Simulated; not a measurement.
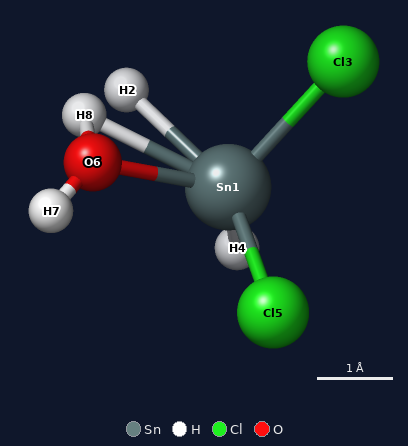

The structure as given in the input (ball-and-stick view, seen at a tilt; atoms are numbered from 1 in the order of the input). Sticks mark near contacts. Bond lengths as drawn: Cl–Sn 2.33 to 2.37 Å, H–O 0.97 to 1.21 Å, H–Sn 1.70 to 2.16 Å and O–Sn 2.12 Å.

# Run report: SnH4Cl2O, molecular dynamics (part 1 of 4)

- system: SnH4Cl2O
- method: RKS PBE0-D4/def2-SVP

It belongs to a series of runs on one base structure; here: dynamics from the highest image of the converged band. Figures and captions count atoms from 1; the log counts them from 0 in places.

**Input**
```yaml
crystal:
  periodic: [false, false, false]
  atoms:
    - { symbol: Sn, position_ang: [0.123257, -0.299106, -0.154013] }
    - { symbol: H, position_ang: [0.960141, 0.281342, 1.625562] }
    - { symbol: Cl, position_ang: [1.978098, 0.375375, -1.395012] }
    - { symbol: H, position_ang: [-1.143038, 0.823208, 0.052472] }
    - { symbol: Cl, position_ang: [-0.875075, -1.932223, -1.544984] }
    - { symbol: O, position_ang: [0.641139, -1.785488, 1.264542] }
    - { symbol: H, position_ang: [0.138791, -2.57744, 1.511971] }
    - { symbol: H, position_ang: [0.872687, -0.735467, 1.825961] }
basis:
  gaussian: { orbitals: def2-SVP }
hamiltonian:
  xc: pbe0
  dispersion: d4
md:
  timestep: 0.5
  n_steps: 200
  ensemble: nve
  temperature: 100.0
  initial_velocities: maxwell_boltzmann
  seed: 7447
```

Hardware: 2 threads of Arm Neoverse V2, 24 GiB of memory available, shared host.

Command:
```bash
dft run input.yaml --threads 2 --pin off --max-ram 3072MiB --backend cpu --events-out ev --progress --plain --runs-dir out
```

**Log**
```
Engine: dft, aarch64-unknown-linux-gnu
Functional definition: PBE0
  parameter a = 0.25
  parameter kappa = 0.804
  parameter beta = 0.06672455060314922
  exchange = (1 - a)*pbe_x(kappa = kappa, mu = beta*pi^2/3) + a*exact_x
  correlation = pbe_c(beta = beta)
1067 factors; integrals over basis functions are off by at most 3.4e-4 eV
mean field evaluation 1: about -32965.5722 eV, gradient 4.6e1 eV
mean field evaluation 2: about -32954.4016 eV, gradient 8.7e1 eV
mean field evaluation 4: about -32969.5274 eV, gradient 3.7e0 eV
mean field evaluation 8: about -32969.5611 eV, gradient 2.8e-2 eV
mean field -32969.56105727 eV, -1211.6090212835 hartree, gradient 2.6e-5 eV, S^2 0.000000; 0 other end points of the search recorded, 0 dependent functions left out
the calculation of the forces begins
reference -32969.56108525 eV, -1211.6090223117 hartree; 34, 34 occupied and 62, 62 virtual orbitals, 1067 factors
md step     0: t =     0.00 fs  T =   100.0 K  F+E_penalty+E_count = -32969.73959132 eV  E_kin = 0.077556 eV  conserved = -32969.66203532 eV  (24 SCF iters)
these checks for a lower state are left out or cut short: starts, cluster_reference, orbital_swaps, neighbouring_geometries, increment
1067 factors; integrals over basis functions are off by at most 3.4e-4 eV
mean field evaluation 16: about -32969.5574 eV, gradient 7.4e-1 eV
mean field -32969.55892927 eV, -1211.6089430811 hartree, gradient 1.2e-5 eV, S^2 0.000000; 0 other end points of the search recorded, 0 dependent functions left out
the calculation of the forces begins
reference -32969.55895726 eV, -1211.6089441097 hartree; 34, 34 occupied and 62, 62 virtual orbitals, 1067 factors
md step     1: t =     0.50 fs  T =    96.9 K  F+E_penalty+E_count = -32969.73712433 eV  E_kin = 0.075158 eV  conserved = -32969.66196608 eV  (28 SCF iters)
[... from here on the SCF iterations and repeated set-up lines of each step are left out, up to the last step ...]
md step     2: t =     1.00 fs  T =    88.5 K  F+E_penalty+E_count = -32969.73046311 eV  E_kin = 0.068649 eV  conserved = -32969.66181369 eV  (28 SCF iters)
md step     3: t =     1.50 fs  T =    77.8 K  F+E_penalty+E_count = -32969.72196774 eV  E_kin = 0.060321 eV  conserved = -32969.66164637 eV  (28 SCF iters)
md step     4: t =     2.00 fs  T =    68.0 K  F+E_penalty+E_count = -32969.71426520 eV  E_kin = 0.052741 eV  conserved = -32969.66152434 eV  (29 SCF iters)
md step     5: t =     2.50 fs  T =    61.6 K  F+E_penalty+E_count = -32969.70928546 eV  E_kin = 0.047801 eV  conserved = -32969.66148421 eV  (22 SCF iters)
md step     6: t =     3.00 fs  T =    59.5 K  F+E_penalty+E_count = -32969.70766706 eV  E_kin = 0.046133 eV  conserved = -32969.66153363 eV  (22 SCF iters)
md step     7: t =     3.50 fs  T =    60.6 K  F+E_penalty+E_count = -32969.70863848 eV  E_kin = 0.046989 eV  conserved = -32969.66164936 eV  (29 SCF iters)
md step     8: t =     4.00 fs  T =    62.7 K  F+E_penalty+E_count = -32969.71040363 eV  E_kin = 0.048624 eV  conserved = -32969.66177942 eV  (28 SCF iters)
md step     9: t =     4.50 fs  T =    63.3 K  F+E_penalty+E_count = -32969.71097876 eV  E_kin = 0.049123 eV  conserved = -32969.66185531 eV  (29 SCF iters)
md step    10: t =     5.00 fs  T =    61.2 K  F+E_penalty+E_count = -32969.70926021 eV  E_kin = 0.047439 eV  conserved = -32969.66182145 eV  (29 SCF iters)
md step    11: t =     5.50 fs  T =    57.0 K  F+E_penalty+E_count = -32969.70584963 eV  E_kin = 0.044174 eV  conserved = -32969.66167572 eV  (29 SCF iters)
md step    12: t =     6.00 fs  T =    53.6 K  F+E_penalty+E_count = -32969.70303267 eV  E_kin = 0.041541 eV  conserved = -32969.66149153 eV  (28 SCF iters)
md step    13: t =     6.50 fs  T =    54.5 K  F+E_penalty+E_count = -32969.70362946 eV  E_kin = 0.042246 eV  conserved = -32969.66138388 eV  (23 SCF iters)
md step    14: t =     7.00 fs  T =    61.7 K  F+E_penalty+E_count = -32969.70926042 eV  E_kin = 0.047834 eV  conserved = -32969.66142655 eV  (29 SCF iters)
md step    15: t =     7.50 fs  T =    74.3 K  F+E_penalty+E_count = -32969.71925215 eV  E_kin = 0.057662 eV  conserved = -32969.66159003 eV  (28 SCF iters)
md step    16: t =     8.00 fs  T =    89.4 K  F+E_penalty+E_count = -32969.73108048 eV  E_kin = 0.069317 eV  conserved = -32969.66176314 eV  (28 SCF iters)
md step    17: t =     8.50 fs  T =   103.4 K  F+E_penalty+E_count = -32969.74203450 eV  E_kin = 0.080197 eV  conserved = -32969.66183735 eV  (25 SCF iters)
md step    18: t =     9.00 fs  T =   114.9 K  F+E_penalty+E_count = -32969.75087967 eV  E_kin = 0.089107 eV  conserved = -32969.66177293 eV  (27 SCF iters)
md step    19: t =     9.50 fs  T =   125.0 K  F+E_penalty+E_count = -32969.75852043 eV  E_kin = 0.096917 eV  conserved = -32969.66160387 eV  (27 SCF iters)
md step    20: t =    10.00 fs  T =   136.8 K  F+E_penalty+E_count = -32969.76753074 eV  E_kin = 0.106127 eV  conserved = -32969.66140406 eV  (27 SCF iters)
md step    21: t =    10.50 fs  T =   154.5 K  F+E_penalty+E_count = -32969.78103802 eV  E_kin = 0.119787 eV  conserved = -32969.66125074 eV  (27 SCF iters)
md step    22: t =    11.00 fs  T =   180.9 K  F+E_penalty+E_count = -32969.80152008 eV  E_kin = 0.140315 eV  conserved = -32969.66120515 eV  (27 SCF iters)
md step    23: t =    11.50 fs  T =   217.3 K  F+E_penalty+E_count = -32969.82985092 eV  E_kin = 0.168545 eV  conserved = -32969.66130558 eV  (27 SCF iters)
md step    24: t =    12.00 fs  T =   262.0 K  F+E_penalty+E_count = -32969.86473304 eV  E_kin = 0.203170 eV  conserved = -32969.66156322 eV  (27 SCF iters)
md step    25: t =    12.50 fs  T =   310.3 K  F+E_penalty+E_count = -32969.90260202 eV  E_kin = 0.240652 eV  conserved = -32969.66195010 eV  (27 SCF iters)
md step    26: t =    13.00 fs  T =   355.6 K  F+E_penalty+E_count = -32969.93817198 eV  E_kin = 0.275793 eV  conserved = -32969.66237905 eV  (27 SCF iters)
md step    27: t =    13.50 fs  T =   390.9 K  F+E_penalty+E_count = -32969.96587490 eV  E_kin = 0.303185 eV  conserved = -32969.66268996 eV  (27 SCF iters, 3 dispersion substeps)
md step    28: t =    14.00 fs  T =   412.1 K  F+E_penalty+E_count = -32969.98229546 eV  E_kin = 0.319613 eV  conserved = -32969.66268275 eV  (27 SCF iters, 3 dispersion substeps)
md step    29: t =    14.50 fs  T =   421.3 K  F+E_penalty+E_count = -32969.98897292 eV  E_kin = 0.326727 eV  conserved = -32969.66224606 eV  (27 SCF iters, 3 dispersion substeps)
md step    30: t =    15.00 fs  T =   428.2 K  F+E_penalty+E_count = -32969.99362869 eV  E_kin = 0.332081 eV  conserved = -32969.66154728 eV  (27 SCF iters, 3 dispersion substeps)
md step    31: t =    15.50 fs  T =   446.4 K  F+E_penalty+E_count = -32970.00726121 eV  E_kin = 0.346189 eV  conserved = -32969.66107194 eV  (27 SCF iters, 3 dispersion substeps)
md step    32: t =    16.00 fs  T =   484.4 K  F+E_penalty+E_count = -32970.03696918 eV  E_kin = 0.375685 eV  conserved = -32969.66128443 eV  (27 SCF iters, 3 dispersion substeps)
md step    33: t =    16.50 fs  T =   538.1 K  F+E_penalty+E_count = -32970.07947989 eV  E_kin = 0.417331 eV  conserved = -32969.66214930 eV  (27 SCF iters, 3 dispersion substeps)
md step    34: t =    17.00 fs  T =   591.5 K  F+E_penalty+E_count = -32970.12188379 eV  E_kin = 0.458772 eV  conserved = -32969.66311156 eV  (27 SCF iters, 3 dispersion substeps)
md step    35: t =    17.50 fs  T =   626.8 K  F+E_penalty+E_count = -32970.14972386 eV  E_kin = 0.486127 eV  conserved = -32969.66359687 eV  (27 SCF iters, 3 dispersion substeps)
md step    36: t =    18.00 fs  T =   634.5 K  F+E_penalty+E_count = -32970.15551631 eV  E_kin = 0.492091 eV  conserved = -32969.66342559 eV  (25 SCF iters, 3 dispersion substeps)
md step    37: t =    18.50 fs  T =   617.5 K  F+E_penalty+E_count = -32970.14170666 eV  E_kin = 0.478914 eV  conserved = -32969.66279279 eV  (27 SCF iters, 3 dispersion substeps)
md step    38: t =    19.00 fs  T =   587.9 K  F+E_penalty+E_count = -32970.11801117 eV  E_kin = 0.455989 eV  conserved = -32969.66202218 eV  (27 SCF iters, 3 dispersion substeps)
md step    39: t =    19.50 fs  T =   561.1 K  F+E_penalty+E_count = -32970.09654130 eV  E_kin = 0.435159 eV  conserved = -32969.66138184 eV  (27 SCF iters, 3 dispersion substeps)
md step    40: t =    20.00 fs  T =   549.9 K  F+E_penalty+E_count = -32970.08753057 eV  E_kin = 0.426499 eV  conserved = -32969.66103157 eV  (27 SCF iters, 3 dispersion substeps)
md step    41: t =    20.50 fs  T =   561.7 K  F+E_penalty+E_count = -32970.09666350 eV  E_kin = 0.435625 eV  conserved = -32969.66103803 eV  (27 SCF iters, 3 dispersion substeps)
md step    42: t =    21.00 fs  T =   596.4 K  F+E_penalty+E_count = -32970.12391958 eV  E_kin = 0.462524 eV  conserved = -32969.66139601 eV  (27 SCF iters, 3 dispersion substeps)
md step    43: t =    21.50 fs  T =   646.8 K  F+E_penalty+E_count = -32970.16367000 eV  E_kin = 0.501643 eV  conserved = -32969.66202723 eV  (27 SCF iters, 3 dispersion substeps)
md step    44: t =    22.00 fs  T =   700.5 K  F+E_penalty+E_count = -32970.20605363 eV  E_kin = 0.543298 eV  conserved = -32969.66275565 eV  (27 SCF iters, 3 dispersion substeps)
md step    45: t =    22.50 fs  T =   743.5 K  F+E_penalty+E_count = -32970.23995083 eV  E_kin = 0.576663 eV  conserved = -32969.66328777 eV  (27 SCF iters, 3 dispersion substeps)
md step    46: t =    23.00 fs  T =   766.4 K  F+E_penalty+E_count = -32970.25767523 eV  E_kin = 0.594401 eV  conserved = -32969.66327463 eV  (27 SCF iters, 3 dispersion substeps)
md step    47: t =    23.50 fs  T =   770.6 K  F+E_penalty+E_count = -32970.26019218 eV  E_kin = 0.597652 eV  conserved = -32969.66254049 eV  (27 SCF iters, 3 dispersion substeps)
md step    48: t =    24.00 fs  T =   770.9 K  F+E_penalty+E_count = -32970.25927937 eV  E_kin = 0.597866 eV  conserved = -32969.66141309 eV  (27 SCF iters, 3 dispersion substeps)
md step    49: t =    24.50 fs  T =   788.3 K  F+E_penalty+E_count = -32970.27208525 eV  E_kin = 0.611353 eV  conserved = -32969.66073210 eV  (27 SCF iters, 3 dispersion substeps)
md step    50: t =    25.00 fs  T =   834.9 K  F+E_penalty+E_count = -32970.30866211 eV  E_kin = 0.647496 eV  conserved = -32969.66116630 eV  (27 SCF iters, 3 dispersion substeps)
md step    51: t =    25.50 fs  T =   902.6 K  F+E_penalty+E_count = -32970.36244653 eV  E_kin = 0.699988 eV  conserved = -32969.66245864 eV  (27 SCF iters, 3 dispersion substeps)
md step    52: t =    26.00 fs  T =   967.5 K  F+E_penalty+E_count = -32970.41398614 eV  E_kin = 0.750321 eV  conserved = -32969.66366503 eV  (27 SCF iters, 3 dispersion substeps)
md step    53: t =    26.50 fs  T =  1006.4 K  F+E_penalty+E_count = -32970.44460519 eV  E_kin = 0.780523 eV  conserved = -32969.66408199 eV  (27 SCF iters, 3 dispersion substeps)
md step    54: t =    27.00 fs  T =  1010.2 K  F+E_penalty+E_count = -32970.44713467 eV  E_kin = 0.783454 eV  conserved = -32969.66368071 eV  (27 SCF iters, 3 dispersion substeps)
md step    55: t =    27.50 fs  T =   985.3 K  F+E_penalty+E_count = -32970.42698508 eV  E_kin = 0.764141 eV  conserved = -32969.66284406 eV  (26 SCF iters, 3 dispersion substeps)
md step    56: t =    28.00 fs  T =   947.4 K  F+E_penalty+E_count = -32970.39672151 eV  E_kin = 0.734741 eV  conserved = -32969.66198062 eV  (27 SCF iters, 3 dispersion substeps)
md step    57: t =    28.50 fs  T =   913.4 K  F+E_penalty+E_count = -32970.36973835 eV  E_kin = 0.708383 eV  conserved = -32969.66135532 eV  (27 SCF iters, 3 dispersion substeps)
md step    58: t =    29.00 fs  T =   895.9 K  F+E_penalty+E_count = -32970.35588188 eV  E_kin = 0.694790 eV  conserved = -32969.66109210 eV  (27 SCF iters, 3 dispersion substeps)
md step    59: t =    29.50 fs  T =   900.1 K  F+E_penalty+E_count = -32970.35926801 eV  E_kin = 0.698045 eV  conserved = -32969.66122282 eV  (27 SCF iters, 3 dispersion substeps)
md step    60: t =    30.00 fs  T =   923.2 K  F+E_penalty+E_count = -32970.37768953 eV  E_kin = 0.715977 eV  conserved = -32969.66171229 eV  (27 SCF iters, 3 dispersion substeps)
md step    61: t =    30.50 fs  T =   955.2 K  F+E_penalty+E_count = -32970.40327025 eV  E_kin = 0.740831 eV  conserved = -32969.66243932 eV  (27 SCF iters, 3 dispersion substeps)
md step    62: t =    31.00 fs  T =   981.8 K  F+E_penalty+E_count = -32970.42461394 eV  E_kin = 0.761464 eV  conserved = -32969.66315011 eV  (27 SCF iters, 3 dispersion substeps)
md step    63: t =    31.50 fs  T =   989.7 K  F+E_penalty+E_count = -32970.43101376 eV  E_kin = 0.767563 eV  conserved = -32969.66345123 eV  (27 SCF iters, 3 dispersion substeps)
md step    64: t =    32.00 fs  T =   974.3 K  F+E_penalty+E_count = -32970.41855637 eV  E_kin = 0.755591 eV  conserved = -32969.66296518 eV  (27 SCF iters, 3 dispersion substeps)
md step    65: t =    32.50 fs  T =   946.1 K  F+E_penalty+E_count = -32970.39544256 eV  E_kin = 0.733721 eV  conserved = -32969.66172146 eV  (27 SCF iters, 3 dispersion substeps)
md step    66: t =    33.00 fs  T =   928.8 K  F+E_penalty+E_count = -32970.38080850 eV  E_kin = 0.720341 eV  conserved = -32969.66046728 eV  (27 SCF iters, 3 dispersion substeps)
md step    67: t =    33.50 fs  T =   945.2 K  F+E_penalty+E_count = -32970.39330388 eV  E_kin = 0.733069 eV  conserved = -32969.66023524 eV  (27 SCF iters, 3 dispersion substeps)
md step    68: t =    34.00 fs  T =   999.3 K  F+E_penalty+E_count = -32970.43627134 eV  E_kin = 0.774983 eV  conserved = -32969.66128787 eV  (27 SCF iters, 3 dispersion substeps)
md step    69: t =    34.50 fs  T =  1071.9 K  F+E_penalty+E_count = -32970.49411660 eV  E_kin = 0.831318 eV  conserved = -32969.66279874 eV  (27 SCF iters, 3 dispersion substeps)
md step    70: t =    35.00 fs  T =  1135.1 K  F+E_penalty+E_count = -32970.54409151 eV  E_kin = 0.880336 eV  conserved = -32969.66375580 eV  (27 SCF iters, 3 dispersion substeps)
md step    71: t =    35.50 fs  T =  1170.0 K  F+E_penalty+E_count = -32970.57121171 eV  E_kin = 0.907412 eV  conserved = -32969.66379944 eV  (27 SCF iters, 3 dispersion substeps)
md step    72: t =    36.00 fs  T =  1174.7 K  F+E_penalty+E_count = -32970.57420243 eV  E_kin = 0.911014 eV  conserved = -32969.66318871 eV  (27 SCF iters, 3 dispersion substeps)
md step    73: t =    36.50 fs  T =  1160.2 K  F+E_penalty+E_count = -32970.56216400 eV  E_kin = 0.899800 eV  conserved = -32969.66236406 eV  (27 SCF iters, 3 dispersion substeps)
md step    74: t =    37.00 fs  T =  1142.8 K  F+E_penalty+E_count = -32970.54795871 eV  E_kin = 0.886290 eV  conserved = -32969.66166823 eV  (27 SCF iters, 3 dispersion substeps)
md step    75: t =    37.50 fs  T =  1136.5 K  F+E_penalty+E_count = -32970.54270591 eV  E_kin = 0.881416 eV  conserved = -32969.66129021 eV  (25 SCF iters, 3 dispersion substeps)
md step    76: t =    38.00 fs  T =  1149.2 K  F+E_penalty+E_count = -32970.55255174 eV  E_kin = 0.891245 eV  conserved = -32969.66130642 eV  (27 SCF iters, 3 dispersion substeps)
md step    77: t =    38.50 fs  T =  1180.5 K  F+E_penalty+E_count = -32970.57729740 eV  E_kin = 0.915580 eV  conserved = -32969.66171784 eV  (27 SCF iters, 3 dispersion substeps)
md step    78: t =    39.00 fs  T =  1222.3 K  F+E_penalty+E_count = -32970.61039526 eV  E_kin = 0.947948 eV  conserved = -32969.66244696 eV  (27 SCF iters, 3 dispersion substeps)
md step    79: t =    39.50 fs  T =  1259.8 K  F+E_penalty+E_count = -32970.64036453 eV  E_kin = 0.977071 eV  conserved = -32969.66329351 eV  (27 SCF iters, 3 dispersion substeps)
md step    80: t =    40.00 fs  T =  1276.9 K  F+E_penalty+E_count = -32970.65421272 eV  E_kin = 0.990317 eV  conserved = -32969.66389522 eV  (27 SCF iters, 3 dispersion substeps)
md step    81: t =    40.50 fs  T =  1262.9 K  F+E_penalty+E_count = -32970.64326450 eV  E_kin = 0.979471 eV  conserved = -32969.66379320 eV  (27 SCF iters, 3 dispersion substeps)
md step    82: t =    41.00 fs  T =  1221.4 K  F+E_penalty+E_count = -32970.61003017 eV  E_kin = 0.947291 eV  conserved = -32969.66273913 eV  (27 SCF iters, 3 dispersion substeps)
md step    83: t =    41.50 fs  T =  1173.6 K  F+E_penalty+E_count = -32970.57133996 eV  E_kin = 0.910202 eV  conserved = -32969.66113826 eV  (27 SCF iters, 3 dispersion substeps)
md step    84: t =    42.00 fs  T =  1149.6 K  F+E_penalty+E_count = -32970.55163300 eV  E_kin = 0.891578 eV  conserved = -32969.66005526 eV  (27 SCF iters, 3 dispersion substeps)
md step    85: t =    42.50 fs  T =  1169.2 K  F+E_penalty+E_count = -32970.56714359 eV  E_kin = 0.906802 eV  conserved = -32969.66034128 eV  (27 SCF iters, 3 dispersion substeps)
md step    86: t =    43.00 fs  T =  1227.4 K  F+E_penalty+E_count = -32970.61363803 eV  E_kin = 0.951905 eV  conserved = -32969.66173263 eV  (27 SCF iters, 3 dispersion substeps)
md step    87: t =    43.50 fs  T =  1298.3 K  F+E_penalty+E_count = -32970.67010564 eV  E_kin = 1.006941 eV  conserved = -32969.66316498 eV  (27 SCF iters, 3 dispersion substeps)
md step    88: t =    44.00 fs  T =  1354.3 K  F+E_penalty+E_count = -32970.71420580 eV  E_kin = 1.050379 eV  conserved = -32969.66382642 eV  (27 SCF iters, 3 dispersion substeps)
md step    89: t =    44.50 fs  T =  1381.1 K  F+E_penalty+E_count = -32970.73476759 eV  E_kin = 1.071143 eV  conserved = -32969.66362458 eV  (27 SCF iters, 3 dispersion substeps)
md step    90: t =    45.00 fs  T =  1381.0 K  F+E_penalty+E_count = -32970.73394566 eV  E_kin = 1.071030 eV  conserved = -32969.66291584 eV  (27 SCF iters, 3 dispersion substeps)
md step    91: t =    45.50 fs  T =  1366.9 K  F+E_penalty+E_count = -32970.72223298 eV  E_kin = 1.060118 eV  conserved = -32969.66211507 eV  (27 SCF iters, 3 dispersion substeps)
md step    92: t =    46.00 fs  T =  1354.5 K  F+E_penalty+E_count = -32970.71204193 eV  E_kin = 1.050529 eV  conserved = -32969.66151270 eV  (27 SCF iters, 3 dispersion substeps)
md step    93: t =    46.50 fs  T =  1356.0 K  F+E_penalty+E_count = -32970.71290041 eV  E_kin = 1.051634 eV  conserved = -32969.66126608 eV  (27 SCF iters, 3 dispersion substeps)
md step    94: t =    47.00 fs  T =  1376.2 K  F+E_penalty+E_count = -32970.72873152 eV  E_kin = 1.067296 eV  conserved = -32969.66143583 eV  (25 SCF iters, 3 dispersion substeps)
md step    95: t =    47.50 fs  T =  1411.6 K  F+E_penalty+E_count = -32970.75680278 eV  E_kin = 1.094801 eV  conserved = -32969.66200216 eV  (28 SCF iters, 3 dispersion substeps)
md step    96: t =    48.00 fs  T =  1451.0 K  F+E_penalty+E_count = -32970.78814702 eV  E_kin = 1.125311 eV  conserved = -32969.66283588 eV  (27 SCF iters, 3 dispersion substeps)
md step    97: t =    48.50 fs  T =  1477.9 K  F+E_penalty+E_count = -32970.80986365 eV  E_kin = 1.146221 eV  conserved = -32969.66364266 eV  (28 SCF iters, 3 dispersion substeps)
md step    98: t =    49.00 fs  T =  1477.7 K  F+E_penalty+E_count = -32970.80999370 eV  E_kin = 1.146033 eV  conserved = -32969.66396104 eV  (27 SCF iters, 3 dispersion substeps)
md step    99: t =    49.50 fs  T =  1445.7 K  F+E_penalty+E_count = -32970.78463671 eV  E_kin = 1.121265 eV  conserved = -32969.66337178 eV  (27 SCF iters, 3 dispersion substeps)
md step   100: t =    50.00 fs  T =  1394.9 K  F+E_penalty+E_count = -32970.74380340 eV  E_kin = 1.081840 eV  conserved = -32969.66196329 eV  (27 SCF iters, 3 dispersion substeps)
md step   101: t =    50.50 fs  T =  1352.1 K  F+E_penalty+E_count = -32970.70927948 eV  E_kin = 1.048667 eV  conserved = -32969.66061249 eV  (27 SCF iters, 3 dispersion substeps)
md step   102: t =    51.00 fs  T =  1342.2 K  F+E_penalty+E_count = -32970.70131260 eV  E_kin = 1.040940 eV  conserved = -32969.66037243 eV  (27 SCF iters, 3 dispersion substeps)
```

The PBE0-D4/def2-SVP dynamics run behind this (8 atoms in its input) took 7.4 min of wall time on 2 threads of Arm Neoverse V2. The machine was shared with other jobs. The program was a development build.
